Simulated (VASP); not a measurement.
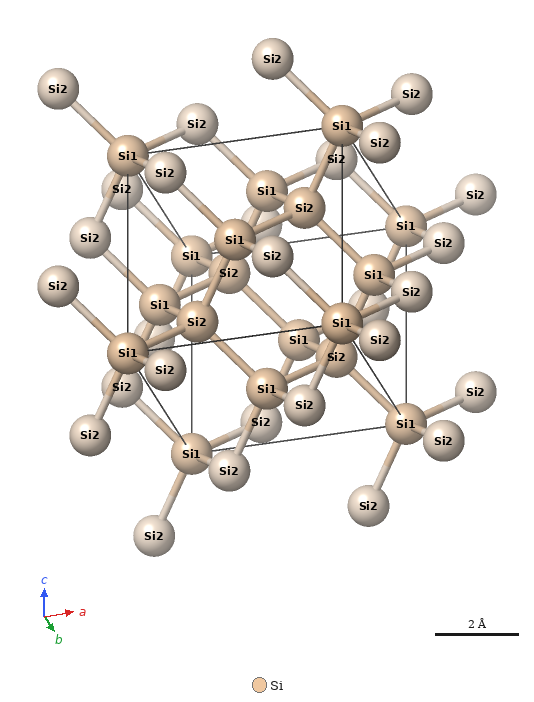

Figure 1. The structure (ball-and-stick view of the cell 4 times as large as that of the calculation, set on its symmetry axes, seen at an oblique angle; neighbours outside the cell are drawn fainter; atoms are numbered from 1 in the order of the input). Near neighbours in the crystal (not all of them lie inside the picture): Si has 4 Si at 2.35 Å.

## Potential calculation of Si

The run: potential calculation of Si (Fd-3m, 2 atoms in the cell). Method and program: Kohn-Sham DFT of a periodic cell, PBEsol, VASP PAW PBE potentials, recommended, no spin polarisation (VASP 6.6.1).

The structure was built on a prototype by a generator; it need not be a known phase.

## INCAR
```
SYSTEM = Si
PREC = Accurate ; ENCUT = 520
EDIFF = 1E-7 ; ISMEAR = 0
SIGMA = 0.02 ; LREAL = .FALSE.
LASPH = .TRUE. ; NELM = 60
ALGO = Normal ; ISIF = 2
LWAVE = .FALSE. ; LCHARG = .TRUE.
GGA = PS ; LVHAR = .TRUE.
```

## KPOINTS
```
Automatic mesh
0
G
  10 10 10
  0 0 0
```

## POSCAR
```
Si                                      
1.0
    0.0000000000      2.7178501290      2.7178501290
    2.7178501290      0.0000000000      2.7178501290
    2.7178501290      2.7178501290     -0.0000000000
  Si            
     2
Direct
     0.0000000000000000    0.0000000000000000    0.0000000000000000
     0.2500000000000000    0.2500000000000000    0.2500000000000000
```

Hardware: 1 thread of AMD EPYC (Zen 3), 64 GiB of memory available, shared host.

Command:
```bash
cat potpaw_PBE.64/Si/POTCAR > POTCAR
mpirun -np 1 vasp_std > vasp.out
```

## OSZICAR
```
N       E                     dE             d eps       ncg     rms          rms(c)
DAV:   1     0.719551330780E+01    0.71955E+01   -0.33719E+03   752   0.783E+02
DAV:   2    -0.114642113251E+02   -0.18660E+02   -0.18026E+02  1136   0.813E+01
DAV:   3    -0.117130606404E+02   -0.24885E+00   -0.24885E+00   928   0.123E+01
DAV:   4    -0.117143261741E+02   -0.12655E-02   -0.12655E-02  1248   0.974E-01
DAV:   5    -0.117143269431E+02   -0.76900E-06   -0.76899E-06   928   0.208E-02    0.495E+00
DAV:   6    -0.115616244581E+02    0.15270E+00   -0.96814E-02   928   0.158E+00    0.297E+00
DAV:   7    -0.114920913242E+02    0.69533E-01   -0.16932E-01   912   0.217E+00    0.188E-01
DAV:   8    -0.114925438707E+02   -0.45255E-03   -0.43659E-03   904   0.505E-01    0.723E-02
DAV:   9    -0.114925953130E+02   -0.51442E-04   -0.78193E-05  1216   0.740E-02    0.512E-02
DAV:  10    -0.114926062758E+02   -0.10963E-04   -0.11404E-05   952   0.248E-02    0.106E-02
DAV:  11    -0.114926059902E+02    0.28560E-06   -0.21711E-07  1064   0.325E-03    0.178E-03
DAV:  12    -0.114926059968E+02   -0.65778E-08   -0.13055E-07   896   0.292E-03
   1 F= -.11492606E+02 E0= -.11492606E+02  d E =-.257247E-12
```

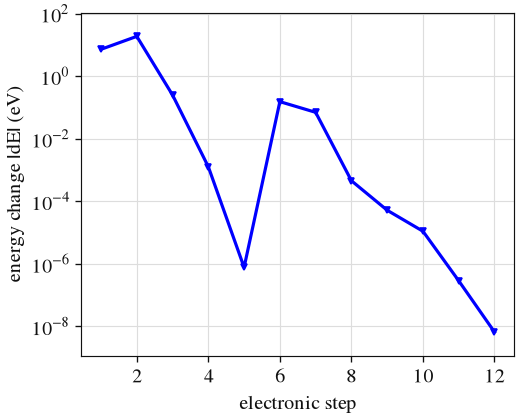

Figure 2. Convergence of the self-consistent field: energy change |dE| against the electronic step. It takes 12 electronic steps. The density is held fixed in the first few steps, and dE rises again when its update begins.

## Parts of OUTCAR
```
SYSTEM = Si
   PREC = Accurate
   ENCUT = 520
   EDIFF = 1E-7
   ISMEAR = 0
   LREAL = .FALSE.
   LASPH = .TRUE.
   NELM = 60
   ISIF = 2
   GGA = PS

 ion  position               nearest neighbor table
   1  0.000  0.000  0.000-   2 2.35   2 2.35   2 2.35   2 2.35
   2  0.250  0.250  0.250-   1 2.35   1 2.35   1 2.35   1 2.35

  LATTYP: Found a face centered cubic cell.
 ALAT       =     5.4357002580

  Lattice vectors:

 A1 = (   0.0000000000,   2.7178501290,   2.7178501290)
 A2 = (   2.7178501290,   0.0000000000,   2.7178501290)
 A3 = (   2.7178501290,   2.7178501290,   0.0000000000)

Analysis of symmetry for initial positions (statically):
=====================================================================
 Subroutine PRICEL returns:
 Original cell was already a primitive cell.

 Routine SETGRP: Setting up the symmetry group for a
 face centered cubic supercell.

 Subroutine GETGRP returns: Found 48 space group operations
 (whereof 24 operations were pure point group operations)
 out of a pool of 48 trial point group operations.

The static configuration has the point symmetry T_d .
 The point group associated with its full space group is O_h .

Analysis of symmetry for dynamics (positions and initial velocities):
=====================================================================
 Subroutine PRICEL returns:
 Original cell was already a primitive cell.

 Routine SETGRP: Setting up the symmetry group for a
 face centered cubic supercell.

 Subroutine GETGRP returns: Found 48 space group operations
 (whereof 24 operations were pure point group operations)
 out of a pool of 48 trial point group operations.

The dynamic configuration has the point symmetry T_d .
 The point group associated with its full space group is O_h .

 Subroutine INISYM returns: Found 48 space group operations
 (whereof 24 operations are pure point group operations),
 and found     1 'primitive' translations

----------------------------------------------------------------------------------------

                                     Primitive cell

  volume of cell :      40.1519

  direct lattice vectors                    reciprocal lattice vectors
     0.000000000  2.717850129  2.717850129    -0.183968937  0.183968937  0.183968937
     2.717850129  0.000000000  2.717850129     0.183968937 -0.183968937  0.183968937
     2.717850129  2.717850129  0.000000000     0.183968937  0.183968937 -0.183968937

  length of vectors
     3.843620513  3.843620513  3.843620513     0.318643546  0.318643546  0.318643546

  position of ions in fractional coordinates (direct lattice)
     0.000000000  0.000000000  0.000000000
     0.250000000  0.250000000  0.250000000

  ion indices of the primitive-cell ions
   primitive index   ion index
                 1           1
                 2           2

----------------------------------------------------------------------------------------

 KPOINTS: Automatic mesh

Automatic generation of k-mesh.
 Grid dimensions read from file:
 generate k-points for:   10   10   10

 Generating k-lattice:

  Cartesian coordinates                     Fractional coordinates (reciprocal lattice)
    -0.018396894  0.018396894  0.018396894     0.100000000  0.000000000  0.000000000
     0.018396894 -0.018396894  0.018396894     0.000000000  0.100000000  0.000000000
     0.018396894  0.018396894 -0.018396894     0.000000000  0.000000000  0.100000000

  Length of vectors
     0.031864355  0.031864355  0.031864355

  Shift w.r.t. Gamma in fractional coordinates (k-lattice)
     0.000000000  0.000000000  0.000000000

 Subroutine IBZKPT returns following result:
 ===========================================

 Found     47 irreducible k-points:

 Following reciprocal coordinates:
            Coordinates               Weight
  0.000000  0.000000  0.000000      1.000000
  0.100000  0.000000  0.000000      8.000000
  0.200000  0.000000  0.000000      8.000000
  0.300000  0.000000  0.000000      8.000000
  0.400000  0.000000  0.000000      8.000000
  0.500000  0.000000  0.000000      4.000000
  0.100000  0.100000  0.000000      6.000000
  0.200000  0.100000  0.000000     24.000000
  0.300000  0.100000  0.000000     24.000000
  0.400000  0.100000  0.000000     24.000000
  0.500000  0.100000  0.000000     24.000000
 -0.400000  0.100000  0.000000     24.000000
 -0.300000  0.100000  0.000000     24.000000
 -0.200000  0.100000  0.000000     24.000000
 -0.100000  0.100000  0.000000     12.000000
  0.200000  0.200000  0.000000      6.000000
  0.300000  0.200000  0.000000     24.000000
  0.400000  0.200000  0.000000     24.000000
  0.500000  0.200000  0.000000     24.000000
 -0.400000  0.200000  0.000000     24.000000
 -0.300000  0.200000  0.000000     24.000000
 -0.200000  0.200000  0.000000     12.000000
  0.300000  0.300000  0.000000      6.000000
  0.400000  0.300000  0.000000     24.000000
 [... further k-points ...]
   k-points           NKPTS =     47   k-points in BZ     NKDIM =     47   number of bands    NBANDS=      8
   number of dos      NEDOS =    301   number of ions     NIONS =      2
   total plane-waves  NPLWV =  27000
   dimension x,y,z NGX =    30 NGY =   30 NGZ =   30
   dimension x,y,z NGXF=    60 NGYF=   60 NGZF=   60
   ions per type =               2
   NGX,Y,Z   is equivalent  to a cutoff of  12.98, 12.98, 12.98 a.u.
   NGXF,Y,Z  is equivalent  to a cutoff of  25.95, 25.95, 25.95 a.u.
 SYSTEM =  Si
   PREC   = accura    normal or accurate (medium, high low for compatibility)
   ISTART =      0    job   : 0-new  1-cont  2-samecut
   ICHARG =      2    charge: 1-file 2-atom 10-const
   ISPIN  =      1    spin polarized calculation?
   LNONCOLLINEAR =      F non collinear calculations
   LSORBIT =      F    spin-orbit coupling
   LASPH  =      T    aspherical Exc in radial PAW
   ENCUT  =  520.0 eV  38.22 Ry    6.18 a.u.   7.15  7.15  7.15*2*pi/ulx,y,z
   NELM   =     60;   NELMIN=  2; NELMDL= -5     # of ELM steps
   EDIFF  = 0.1E-06   stopping-criterion for ELM
   LREAL  =      F    real-space projection
   EDIFFG = 0.1E-05   stopping-criterion for IOM
   NSW    =      0    number of steps for IOM
   IBRION =     -1    ionic relax: 0-MD 1-quasi-New 2-CG
   NFREE  =      0    steps in history (QN), initial steepest desc. (CG)
   ISIF   =      2    stress and relaxation
   ISYM   =      2    0-nonsym 1-usesym 2-fastsym
   POTIM  = 0.5000    time-step for ionic-motion
   TEBEG  =    0.0;   TEEND  =   0.0 temperature during run
   PSTRESS=    0.0 pullay stress
   NELECT =       8.0000    total number of electrons
   NUPDOWN=      -1.0000    fix difference up-down
   EMIN   =  10.00;   EMAX   =-10.00  energy-range for DOS
   EFERMI =   0.00;   METHOD = LEGACY
   ISMEAR =     0;   SIGMA  =   0.02  broadening in eV -4-tet -1-fermi 0-gaus
   EFERMI_NEDOS =   21; number of points for ismear=-14 and -15
   IALGO  =     38    algorithm
   IMIX   =      4    mixing-type and parameters
     AMIX     =   0.40;   BMIX     =  1.00
     AMIX_MAG =   1.60;   BMIX_MAG =  1.00
  volume/ion in A,a.u.               =      20.08       135.48
  Fermi-wavevector in a.u.,A,eV,Ry     =   0.956172  1.806903 12.439327  0.914265
  Thomas-Fermi vector in A             =   2.085076
   LORBIT       =      0    0 simple, 1 ext, 2 COOP (PROOUT), +10 PAW based schemes
   GGA     = PS    functional components
   LHFCALC =     F    Hartree Fock is set to
   AEXX    =    0.0000 exact exchange contribution
   IVDW    =     0    specifies the selected vdW correction
   LEPSILON=     F    determine dielectric tensor
   LRPA    =     F    only Hartree local field effects (RPA)
 non-spin polarized calculation
 Gauss-broadening in eV      SIGMA  =   0.02
  energy-cutoff  :      520.00
  volume of cell :       40.15
 maximum number of plane-waves:      1106
 NGX is ok and might be reduce to    30
   NGX = 15   NGY = 15   NGZ = 15

 number of electron       8.0000001 magnetization

 Free energy of the ion-electron system (eV)
  ---------------------------------------------------
  ext. energy  EPLUGINS =         0.00000000
  ---------------------------------------------------
  free energy    TOTEN  =       -11.49260600 eV

  energy without entropy =      -11.49260600  energy(sigma->0) =      -11.49260600

 E-fermi :   5.8488     XC(G=0):  -9.5429     alpha+bet :-11.9469

 val. band max:        5.7622919535   @ k =   0.0000   0.0000   0.0000
 cond. band min:       6.2335990467   @ k =   0.4000   0.4000   0.0000
 fundamental gap:      0.4713070931
 Fermi energy:         5.8487678560

 k-point     1 :       0.0000    0.0000    0.0000
  band No.  band energies     occupation
      1      -6.2091      2.00000
      2       5.7623      2.00000
      3       5.7623      2.00000
      4       5.7623      2.00000
      5       8.2784      0.00000
      6       8.2784      0.00000
      7       8.2784      0.00000
      8       9.0551      0.00000

 k-point     2 :       0.1000    0.0000    0.0000
  band No.  band energies     occupation
      1      -6.0780      2.00000
      2       4.6059      2.00000
      3       5.5617      2.00000
      4       5.5617      2.00000
      5       8.2764      0.00000
      6       8.5727      0.00000
      7       8.5727      0.00000
      8       9.9857      0.00000

 k-point     3 :       0.2000    0.0000    0.0000
  band No.  band energies     occupation
      1      -5.6908      2.00000
      2       2.7359      2.00000
      3       5.1790      2.00000
      4       5.1790      2.00000
      5       7.9092      0.00000
      6       9.0798      0.00000
      7       9.0798      0.00000
      8      11.7354      0.00000

 k-point     4 :       0.3000    0.0000    0.0000
  band No.  band energies     occupation
      1      -5.0737      2.00000
      2       0.9450      2.00000
      3       4.8442      2.00000
      4       4.8442      2.00000
      5       7.5420      0.00000
      6       9.2409      0.00000
      7       9.2409      0.00000
      8      13.2717      0.00000

 k-point     5 :       0.4000    0.0000    0.0000
  band No.  band energies     occupation
      1      -4.3227      2.00000
      2      -0.5365      2.00000
      3       4.6325      2.00000
      4       4.6325      2.00000
      5       7.3007      0.00000
      6       9.1150      0.00000
      7       9.1150      0.00000
      8      13.3941      0.00000

 [... the levels of 18 k-points are left out ...]

 k-point    24 :       0.4000    0.3000    0.0000
  band No.  band energies     occupation
      1      -4.0432      2.00000
      2       0.3391      2.00000
      3       2.8796      2.00000
      4       3.3137      2.00000
      5       6.7115      0.00000
      6       7.8986      0.00000
      7      12.6607      0.00000
      8      12.7818      0.00000

 [... further k-points ...]

------------------------ aborting loop because EDIFF is reached ----------------------------------------

  FORCE on cell =-STRESS in cart. coord.  units (eV):
  Direction    XX          YY          ZZ          XY          YZ          ZX
  --------------------------------------------------------------------------------------
  -------------------------------------------------------------------------------------
  Total       -0.0001213     -0.0001213     -0.0001213      0.0000000      0.0000000     -0.0000000
  in kB       -0.0048398     -0.0048398     -0.0048398      0.0000000      0.0000000     -0.0000000
  external PRESSURE =      -0.0048398 kB  Pullay stress =       0.0000000 kB

 VOLUME and BASIS-vectors are now :
 -----------------------------------------------------------------------------
  energy-cutoff  :      520.00
  volume of cell :       40.15
      direct lattice vectors                 reciprocal lattice vectors
     0.000000000  2.717850129  2.717850129    -0.183968937  0.183968937  0.183968937
     2.717850129  0.000000000  2.717850129     0.183968937 -0.183968937  0.183968937
     2.717850129  2.717850129  0.000000000     0.183968937  0.183968937 -0.183968937

 POSITION                                       TOTAL-FORCE (eV/Angst)
 -----------------------------------------------------------------------------------
      0.00000      0.00000      0.00000         0.000000     -0.000000      0.000000
      1.35893      1.35893      1.35893        -0.000000      0.000000      0.000000
 -----------------------------------------------------------------------------------
    total drift:                               -0.000000     -0.000000     -0.000000

  FREE ENERGIE OF THE ION-ELECTRON SYSTEM (eV)
  ---------------------------------------------------
  free  energy   TOTEN  =       -11.4926059968 eV

  energy  without entropy=      -11.4926059968  energy(sigma->0) =      -11.49260600
```

## CONTCAR
```
Si
   1.00000000000000
     0.0000000000000000    2.7178501289999999    2.7178501289999999
     2.7178501289999999    0.0000000000000000    2.7178501289999999
     2.7178501289999999    2.7178501289999999    0.0000000000000000
  Si
     2
Direct
     0.0000000000000000    0.0000000000000000    0.0000000000000000
     0.2500000000000000    0.2500000000000000    0.2500000000000000

  0.00000000E+00  0.00000000E+00  0.00000000E+00
  0.00000000E+00  0.00000000E+00  0.00000000E+00
```

## Results in brief

```json
{"quantity": "outcome", "value": "converged"}
{"quantity": "space group (tolerance 0.01 Å)", "value": "Fd-3m (227)"}
{"quantity": "electrons treated", "value": "8"}
{"quantity": "free energy", "value": "−11.4926 eV"}
{"quantity": "Fermi energy of the self-consistent step", "value": "5.849 eV"}
{"quantity": "gap on the k-point mesh", "value": "0.47 eV"}
{"quantity": "pressure", "value": "0.00 GPa"}
{"quantity": "largest force (length of the vector)", "value": "under 0.001 eV/Å"}
{"quantity": "wall time", "value": "12 s"}
{"quantity": "peak memory", "value": "0.13 GiB"}
```
